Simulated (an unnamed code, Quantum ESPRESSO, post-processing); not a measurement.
# Gate doping of 1T-TiS2, 1 layer, part 4 of 7

How rigid are the bands of 1T-TiS2, 1 layer under field-effect doping?

Quantum ESPRESSO 7.5; plane-wave DFT, PBE, GBRV ultrasoft pseudopotentials; geometry by the unnamed code with PAW datasets.

So far. Step 6 (Bands along a path: neutral sheet, no gate): Along this path the valence top lies at Γ and the conduction bottom at M.

### 7. SCF with pw.x: charge -0.0201 e against a gate

gate = .true. adds a charged plate at zgate that balances tot_charge; a barrier (block_1 to block_2, block_height) keeps the electrons off it, and dipfield leaves the far side free of field. Negative tot_charge adds electrons. The total energies that the log prints beside a gate are not used here.

File g1.in:

```
&control
  prefix = 'g1'
  outdir = './out'
  pseudo_dir = './pseudo'
  calculation = 'scf'
  tprnfor = .true.
  tefield = .true.
  dipfield = .true.
  gate = .true.
/
&system
  ibrav = 0
  nat = 3
  ntyp = 2
  ecutwfc = 40
  ecutrho = 200
  occupations = 'smearing'
  smearing = 'fd'
  degauss = 0.004
  edir = 3
  emaxpos = 0.218948
  eopreg = 0.01
  eamp = 0.0
  zgate = 0.230948
  block = .true.
  block_1 = 0.151311
  block_2 = 0.310585
  block_height = 2.0
  tot_charge = -0.0201
  nbnd = 18
/
&electrons
  conv_thr = 1e-07
  mixing_beta = 0.4
  electron_maxstep = 120
  mixing_mode = 'local-TF'
  startingpot = 'file'
/
ATOMIC_SPECIES
  S   32.0600  s_pbe_v1.4.uspp.F.UPF
  Ti  47.8670  ti_pbe_v1.4.uspp.F.UPF
CELL_PARAMETERS angstrom
  3.41701853461572 0.00000000000000 0.00000000000000
  -1.70850926730786 2.95922485617949 -0.00000000000000
  0.00000000000000 -0.00000000000000 25.11388289230000
ATOMIC_POSITIONS crystal
  S   0.666666666667 0.333333333333 0.443488688667
  Ti  0.000000000000 -0.000000000000 0.500000041072
  S   0.333333333333 0.666666666667 0.556511270261
K_POINTS automatic
  12 12 1 0 0 0
```

Launch:

```bash
$ cp -r out/g0.save out/g1.save
$ OMP_NUM_THREADS=1 mpirun -n 4 pw.x -nk 4 -in g1.in > g1.out
```

Output:

```text
[banner, memory and clock lines left out]
Program PWSCF v.7.5 starts
[citation notice left out]

[...]
Message from routine setup:
[...]
bravais-lattice index     =            0
     lattice parameter (alat)  =       6.4572  a.u.
     unit-cell volume          =    1713.7038 (a.u.)^3
     number of atoms/cell      =            3
     number of atomic types    =            2
     number of electrons       =        24.02
     number of Kohn-Sham states=           18
     kinetic-energy cutoff     =      40.0000  Ry
     charge density cutoff     =     200.0000  Ry
     scf convergence threshold =      1.0E-07
     mixing beta               =       0.4000
     number of iterations used =            8  local-TF  mixing
     Exchange-correlation=  SLA  PW   PBX  PBC
                           (   1   4   3   4   0   0   0)

[...]
PseudoPot. # 1 for S  read from file:
     ./pseudo/s_pbe_v1.4.uspp.F.UPF
     Pseudo is Ultrasoft + core correction, Zval =  6.0
     Generated by new atomic code, or converted to UPF format
     Using radial grid of  907 points,  6 beta functions with:
                l(1) =   0
                l(2) =   0
                l(3) =   1
                l(4) =   1
                l(5) =   2
                l(6) =   2
     Q(r) pseudized with  8 coefficients,  rinner =    1.300   1.300   1.300
                                                       1.300   1.300

     PseudoPot. # 2 for Ti read from file:
     ./pseudo/ti_pbe_v1.4.uspp.F.UPF
     Pseudo is Ultrasoft + core correction, Zval = 12.0
     Generated by new atomic code, or converted to UPF format
     Using radial grid of  851 points,  6 beta functions with:
                l(1) =   0
                l(2) =   0
                l(3) =   1
                l(4) =   1
                l(5) =   2
                l(6) =   2
     Q(r) pseudized with  6 coefficients,  rinner =    1.000   1.000   1.000
                                                       1.000   1.000

     atomic species   valence    mass     pseudopotential
     S                 6.00    32.06000     S ( 1.00)
     Ti               12.00    47.86700     Ti( 1.00)

      6 Sym. Ops. (no inversion) found

                                    s                        frac. trans.

      isym =  1     identity

 cryst.   s( 1) = (     1          0          0      )
                  (     0          1          0      )
                  (     0          0          1      )

 cart.    s( 1) = (  1.0000000  0.0000000  0.0000000 )
                  (  0.0000000  1.0000000  0.0000000 )
                  (  0.0000000  0.0000000  1.0000000 )

      isym =  2     120 deg rotation - cryst. axis [0,0,1]

 cryst.   s( 2) = (     0          1          0      )
                  (    -1         -1          0      )
                  (     0          0          1      )

 cart.    s( 2) = ( -0.5000000 -0.8660254  0.0000000 )
                  (  0.8660254 -0.5000000  0.0000000 )
                  (  0.0000000  0.0000000  1.0000000 )

      isym =  3     120 deg rotation - cryst. axis [0,0,-1]

 cryst.   s( 3) = (    -1         -1          0      )
                  (     1          0          0      )
                  (     0          0          1      )

 cart.    s( 3) = ( -0.5000000  0.8660254  0.0000000 )
                  ( -0.8660254 -0.5000000  0.0000000 )
                  (  0.0000000  0.0000000  1.0000000 )

      isym =  4     inv. 180 deg rotation - cart. axis [1,0,0]

 cryst.   s( 4) = (    -1          0          0      )
                  (     1          1          0      )
                  (     0          0          1      )

 cart.    s( 4) = ( -1.0000000  0.0000000  0.0000000 )
                  (  0.0000000  1.0000000  0.0000000 )
                  (  0.0000000  0.0000000  1.0000000 )

      isym =  5     inv. 180 deg rotation - cryst. axis [0,1,0]

 cryst.   s( 5) = (     1          1          0      )
                  (     0         -1          0      )
                  (     0          0          1      )

 cart.    s( 5) = (  0.5000000  0.8660254  0.0000000 )
                  (  0.8660254 -0.5000000  0.0000000 )
                  (  0.0000000  0.0000000  1.0000000 )

      isym =  6     inv. 180 deg rotation - cryst. axis [1,1,0]

 cryst.   s( 6) = (     0         -1          0      )
                  (    -1          0          0      )
                  (     0          0          1      )

 cart.    s( 6) = (  0.5000000 -0.8660254  0.0000000 )
                  ( -0.8660254 -0.5000000  0.0000000 )
                  (  0.0000000  0.0000000  1.0000000 )

[...]
number of k points=    19  Fermi-Dirac smearing, width (Ry)=  0.0040
[...]
Dense  grid:    82047 G-vectors     FFT dimensions: (  30,  30, 216)

     Smooth grid:    58385 G-vectors     FFT dimensions: (  25,  25, 192)

     Adding charged plate to compensate the charge of the system - add_gatefield
     see PRB 89, 245406 (2014), works only for 2D systems perpendicular to z
                                i.e. 3rd lattice vector is (0,0,c)

        prefactor of the potential in [Ha a.u.]:    -0.003497
               position of the gate within cell:     0.23095
         ion-gate + gate-gate contribution to the total energy:    -1.553024
                         gate-gate contribution:     0.000556

[...]
negative rho (up, down):  7.164E-03 0.000E+00

[...]
Dipole               -0.1473 Ry au,         -0.3745 Debye
[...]
total energy              =    -169.06815821 Ry
     estimated scf accuracy    <       0.00004848 Ry

     iteration #  6     ecut=    40.00 Ry     beta= 0.40
[...]
[...]
------------------
[...]
negative rho (up, down):  6.298E-03 0.000E+00

[...]
Dipole               -0.1459 Ry au,         -0.3709 Debye
[...]
total energy              =    -169.06813997 Ry
     estimated scf accuracy    <       0.00003311 Ry

[...]
iteration # 14     ecut=    40.00 Ry     beta= 0.40
[...]
[...]
------------------
[...]
negative rho (up, down):  5.428E-03 0.000E+00

[...]
Dipole               -0.1687 Ry au,         -0.4288 Debye
[...]
total energy              =    -169.06812526 Ry
     estimated scf accuracy    <       0.00000016 Ry

     iteration # 15     ecut=    40.00 Ry     beta= 0.40
[...]
[...]
------------------
[...]
negative rho (up, down):  5.410E-03 0.000E+00

[...]
Dipole               -0.1687 Ry au,         -0.4288 Debye
[...]
total energy              =    -169.06812528 Ry
     estimated scf accuracy    <       0.00000014 Ry

     iteration # 16     ecut=    40.00 Ry     beta= 0.40
[...]
[...]
------------------
[...]
negative rho (up, down):  5.406E-03 0.000E+00

[...]
Dipole               -0.1686 Ry au,         -0.4287 Debye
[...]
total energy              =    -169.06812522 Ry
     estimated scf accuracy    <       0.00000014 Ry

     iteration # 17     ecut=    40.00 Ry     beta= 0.40
[...]
[...]
------------------
[...]
negative rho (up, down):  5.400E-03 0.000E+00

[...]
Dipole               -0.1687 Ry au,         -0.4287 Debye
[...]
End of self-consistent calculation

          k = 0.0000 0.0000 0.0000 (  7427 PWs)   bands (ev):

   -60.2696 -36.4950 -36.4487 -36.4487 -16.0949 -14.8762  -7.1451  -5.3355
    -5.3355  -3.9959  -2.5701  -2.5701  -2.1239  -2.1239  -1.4868   1.0329
     1.0329   2.4128

     occupation numbers
     1.0000   1.0000   1.0000   1.0000   1.0000   1.0000   1.0000   1.0000
     1.0000   1.0000   0.6351   0.6351   0.0005   0.0005   0.0000   0.0000
     0.0000   0.0000

          k = 0.0000 0.0962 0.0000 (  7383 PWs)   bands (ev):

   -60.2688 -36.4933 -36.4572 -36.4506 -16.0151 -14.8509  -7.0536  -5.5873
    -5.3068  -3.7900  -3.2595  -2.9595  -1.9567  -1.7501  -1.3311   0.7387
     0.9655   2.5413

     occupation numbers
     1.0000   1.0000   1.0000   1.0000   1.0000   1.0000   1.0000   1.0000
     1.0000   1.0000   1.0000   0.9996   0.0000   0.0000   0.0000   0.0000
     0.0000   0.0000

[...]
the Fermi energy is    -2.5400 ev

!    total energy              =    -169.06812523 Ry
     estimated scf accuracy    <          8.6E-09 Ry
     smearing contrib. (-TS)   =      -0.00039635 Ry
     internal energy E=F+TS    =    -169.06772889 Ry

     The total energy is F=E-TS. E is the sum of the following terms:
     one-electron contribution =   -1182.42510641 Ry
     hartree contribution      =     590.40037048 Ry
     xc contribution           =     -34.89481352 Ry
     ewald contribution        =     459.40463584 Ry
     electric field correction =       0.00020864 Ry
     gate field correction     =      -1.55302392 Ry

     convergence has been achieved in  17 iterations

     negative rho (up, down):  5.400E-03 0.000E+00

     Forces acting on atoms (cartesian axes, Ry/au):

     atom    1 type  1   force =    -0.00000000   -0.00000000   -0.00113758
     atom    2 type  2   force =     0.00000000    0.00000000    0.00201890
     atom    3 type  1   force =     0.00000000    0.00000000   -0.00088132
     The non-local contrib.  to forces
     atom    1 type  1   force =     0.00000000   -0.00000000    0.12543392
     atom    2 type  2   force =     0.00000000    0.00000000   -0.00087955
     atom    3 type  1   force =     0.00000000    0.00000000   -0.12933580
     The ionic contribution  to forces
     atom    1 type  1   force =    -0.00000000    0.00000000  -28.73840690
     atom    2 type  2   force =     0.00000000    0.00000000    0.00001174
     atom    3 type  1   force =     0.00000000   -0.00000000   28.73839516
     The local contribution  to forces
     atom    1 type  1   force =    -0.00000000    0.00000000   28.57910724
     atom    2 type  2   force =    -0.00000000   -0.00000000   -0.06545585
     atom    3 type  1   force =     0.00000000   -0.00000000  -28.64570809
     The core correction contribution to forces
     atom    1 type  1   force =     0.00000000   -0.00000000   -0.00628774
     atom    2 type  2   force =     0.00000000   -0.00000000   -0.00000409
     atom    3 type  1   force =    -0.00000000    0.00000000    0.00650358
     The Hubbard contrib.    to forces
     atom    1 type  1   force =     0.00000000    0.00000000    0.00000000
     atom    2 type  2   force =     0.00000000    0.00000000    0.00000000
     atom    3 type  1   force =     0.00000000    0.00000000    0.00000000
     The SCF correction term to forces
     atom    1 type  1   force =     0.00000000    0.00000000    0.00008765
     atom    2 type  2   force =    -0.00000001   -0.00000000   -0.00006663
     atom    3 type  1   force =    -0.00000000   -0.00000000   -0.00017741

     Gate contribution to forces:
     atom    1 type  1   force =    -0.00000000    0.00000000    0.02412907
     atom    2 type  2   force =    -0.00000000    0.00000000    0.03877111
     atom    3 type  1   force =    -0.00000000    0.00000000    0.01464206

     Total force =     0.002479     Total SCF correction =     0.000209

[...]
```

Numbers from this step:

- Fermi energy: -2.54 eV

Routines nest. By routine:

```csv
routine,calls
PWSCF,1
electrons,1
c_bands,17
cegterg,85
h_psi,447
fftw,10014
vloc_psi,447
mix_rho,17
sum_band,17
addusdens,17
newd,18
ffts,2003
sum_band:loo,17
v_of_rho,18
```

The run needed 17 iterations to bring the estimated error under 1e-07 Ry.

### 8. Valence density

File g1.rho.in:

```
&inputpp
  prefix = 'g1'
  outdir = './out'
  filplot = 'g1.rho.dat'
  plot_num = 0
/
```

Launch:

```bash
$ OMP_NUM_THREADS=1 mpirun -n 4 pp.x -in g1.rho.in > g1.rho.out
```

Read from the output:

- electrons by integration: 24.02 e

The density integrates to 24.020 electrons, as the 24.02 of the input ask.

### 9. Electrostatic potential

The potential should show the barrier, the kink at the plate, the step of the dipole correction and a flat far side.

File g1.pot.in:

```
&inputpp
  prefix = 'g1'
  outdir = './out'
  filplot = 'g1.pot.dat'
  plot_num = 11
/
```

Launch:

```bash
$ OMP_NUM_THREADS=1 mpirun -n 4 pp.x -in g1.pot.in > g1.pot.out
```

Output:

```text
[banner, memory and clock lines left out]
Program POST-PROC v.7.5 starts
[citation notice left out]

[...]
./out/g1.save/

[...]
negative rho (up, down):  5.400E-03 0.000E+00

     Adding external electric field

     Computed dipole along edir(3) :
        Dipole               -0.1687 Ry au,         -0.4287 Debye
        Dipole field         -0.0012 Ry au,

        Potential amp.        0.1162 Ry
        Total length         46.9838 bohr

     Calling punch_plot, plot_num =  11

     Adding external electric field

     Computed dipole along edir(3) :
        Dipole               -0.1687 Ry au,         -0.4287 Debye
        Dipole field         -0.0012 Ry au,

        Potential amp.        0.1162 Ry
        Total length         46.9838 bohr

     Writing data to file  g1.pot.dat
     Message from routine chdens:
     namelist plot not found or invalid, exiting
```

The potential energy, planar mean oscillates, so the rows of the table below give means over windows of 2 Å about each position, cut where the curve ends. Its maxima inside the range that stand out by 2 % of the span (Å: eV): 5.3: 33.0, 11.7: -5.84, 13.4: -5.83. Its minima: 11.2: -11.2, 12.6: -14.4, 14.0: -11.2.

Electrostatic potential energy of an electron, with the sawtooth; zero at the Fermi level. The potential energy, planar mean by z; means over each step:

```csv
z (Å),"potential energy, planar mean (eV)"
0,5.77
2,5.77
4,20.4
6,32.0
8,14.1
10,1.87
12,-10.2
14,-5.62
16,5.50
18,5.77
20,5.77
22,5.77
24,5.77
```

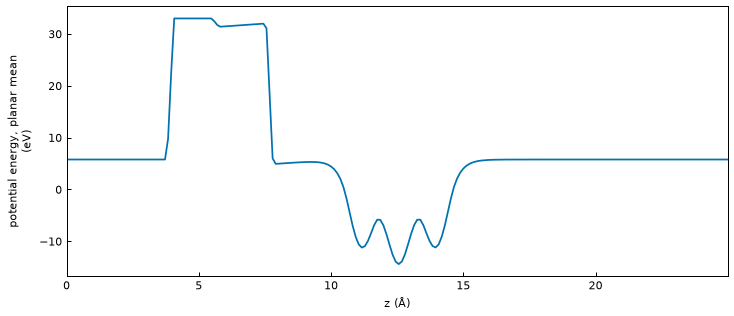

Potential energy, planar mean, plotted against z.

### 10. Induced charge

The planar mean by z:

```csv
z (Å),planar mean (e/Å³)
4,-2.4e-9
6,-3.7e-7
8,-1.1e-5
10,0.00126
12,-6.0e-5
14,9.0e-5
16,-6.0e-6
18,-8.5e-8
```

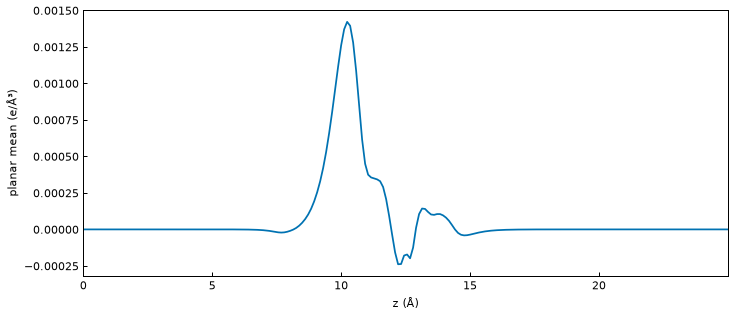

Planar mean, plotted against z.

Running integral, electrons below z against z:

```csv
z (Å),"running integral, electrons below z (e/Å²)"
5.0,-1.1e-8
7.5,-9.0e-6
10.0,7.9e-4
12.5,0.00194
15.0,0.00201
17.5,0.00199
20.0,0.00199
22.5,0.00199
```

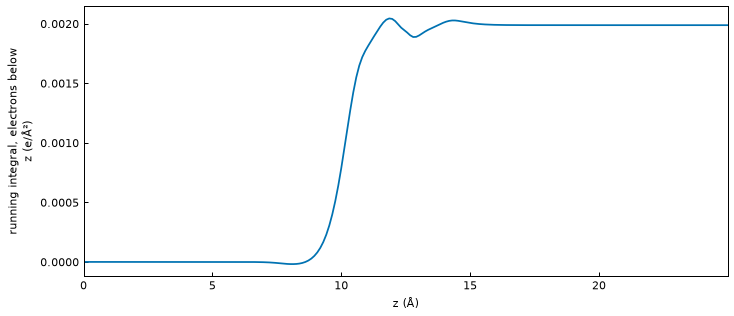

Running integral, electrons below z against z.

### 11. SCF with pw.x: charge -0.0604 e against a gate

g2.in is the input of step 7 with these lines changed:

```diff
@@ -1,3 +1,3 @@
 &control
-  prefix = 'g1'
+  prefix = 'g2'
   outdir = './out'
@@ -28,3 +28,3 @@
   block_height = 2.0
-  tot_charge = -0.0201
+  tot_charge = -0.0604
   nbnd = 18
```

Launch:

```bash
$ cp -r out/g1.save out/g2.save
$ OMP_NUM_THREADS=1 mpirun -n 4 pw.x -nk 4 -in g2.in > g2.out
```

Output:

```text
[banner, memory and clock lines left out]
Program PWSCF v.7.5 starts
[...]
Message from routine setup:
[...]
number of electrons       =        24.06
     number of Kohn-Sham states=           18
     kinetic-energy cutoff     =      40.0000  Ry
     charge density cutoff     =     200.0000  Ry
[...]
number of k points=    19  Fermi-Dirac smearing, width (Ry)=  0.0040
[...]
Dense  grid:    82047 G-vectors     FFT dimensions: (  30,  30, 216)
[...]
The initial density is read from file :
[...]
negative rho (up, down):  5.409E-03 0.000E+00
[...]
Starting wfcs are   18 randomized atomic wfcs
[...]
negative rho (up, down):  6.550E-03 0.000E+00
[...]
estimated scf accuracy    <       0.11481916 Ry
[...]
negative rho (up, down):  1.082E-02 0.000E+00
[...]
estimated scf accuracy    <       0.05388312 Ry
[...]
negative rho (up, down):  1.142E-02 0.000E+00
[...]
estimated scf accuracy    <       0.00272176 Ry
[...]
negative rho (up, down):  1.201E-02 0.000E+00
[...]
estimated scf accuracy    <       0.00113259 Ry
[...]
negative rho (up, down):  1.108E-02 0.000E+00
[...]
estimated scf accuracy    <       0.00126127 Ry
[...]
negative rho (up, down):  8.042E-03 0.000E+00
[...]
estimated scf accuracy    <       0.00017859 Ry
[...]
negative rho (up, down):  8.007E-03 0.000E+00
[...]
estimated scf accuracy    <       0.00019696 Ry
[...]
negative rho (up, down):  7.072E-03 0.000E+00
[...]
estimated scf accuracy    <       0.00012933 Ry
[...]
negative rho (up, down):  6.669E-03 0.000E+00
[...]
estimated scf accuracy    <       0.00023706 Ry
[...]
negative rho (up, down):  5.974E-03 0.000E+00
[...]
estimated scf accuracy    <       0.00007603 Ry
[...]
negative rho (up, down):  5.770E-03 0.000E+00
[...]
estimated scf accuracy    <       0.00002788 Ry
[...]
negative rho (up, down):  5.470E-03 0.000E+00
[...]
estimated scf accuracy    <       0.00002304 Ry
[...]
negative rho (up, down):  5.450E-03 0.000E+00
[...]
estimated scf accuracy    <       0.00000179 Ry
[...]
negative rho (up, down):  5.390E-03 0.000E+00
[...]
estimated scf accuracy    <       0.00000047 Ry
[...]
negative rho (up, down):  5.371E-03 0.000E+00
[...]
Total length         46.9838 bohr
[...]
estimated scf accuracy    <       0.00000079 Ry
[...]
negative rho (up, down):  5.349E-03 0.000E+00
[...]
Computed dipole along edir(3) :
[...]
Dipole               -0.4982 Ry au,         -1.2663 Debye
        Dipole field         -0.0037 Ry au,
        Potential amp.        0.3433 Ry
        Total length         46.9838 bohr
[...]
the Fermi energy is    -2.1904 ev
!    total energy              =    -171.73367293 Ry
     estimated scf accuracy    <       0.00000007 Ry
     smearing contrib. (-TS)   =      -0.00053296 Ry
     internal energy E=F+TS    =    -171.73313997 Ry
[...]
one-electron contribution =   -1183.26416401 Ry
     hartree contribution      =     591.70431952 Ry
     xc contribution           =     -34.91965327 Ry
     ewald contribution        =     459.40463584 Ry
     electric field correction =       0.00181996 Ry
     gate field correction     =      -4.66009801 Ry
     convergence has been achieved in  16 iterations
     negative rho (up, down):  5.349E-03 0.000E+00
[...]
Total force =     0.008035     Total SCF correction =     0.000709
[...]
```

Read from the output:

- Fermi energy: -2.190 eV

### 12. Valence density

File g2.rho.in:

```
&inputpp
  prefix = 'g2'
  outdir = './out'
  filplot = 'g2.rho.dat'
  plot_num = 0
/
```

Launch:

```bash
$ OMP_NUM_THREADS=1 mpirun -n 4 pp.x -in g2.rho.in > g2.rho.out
```

Read from the output:

| Property | Result |
| --- | --- |
| electrons by integration | 24.06 e |

[end of part 4 of 7]

[Logs are printed without paths, hosts, clocks, repeated set-up lines and the standing remarks that a program may print on its own settings, such as how far it seeks lower states.]

[Hosts, paths, dates, database ids (printed as entryN), source tags and the programs' standing remarks are cut or masked in the printed files.]

[Maps of the electrostatic potential energy from the unnamed code leave out the sawtooth potential of an applied field or a dipole correction, so their vacuum need not be flat; planar profiles and work functions include it.]
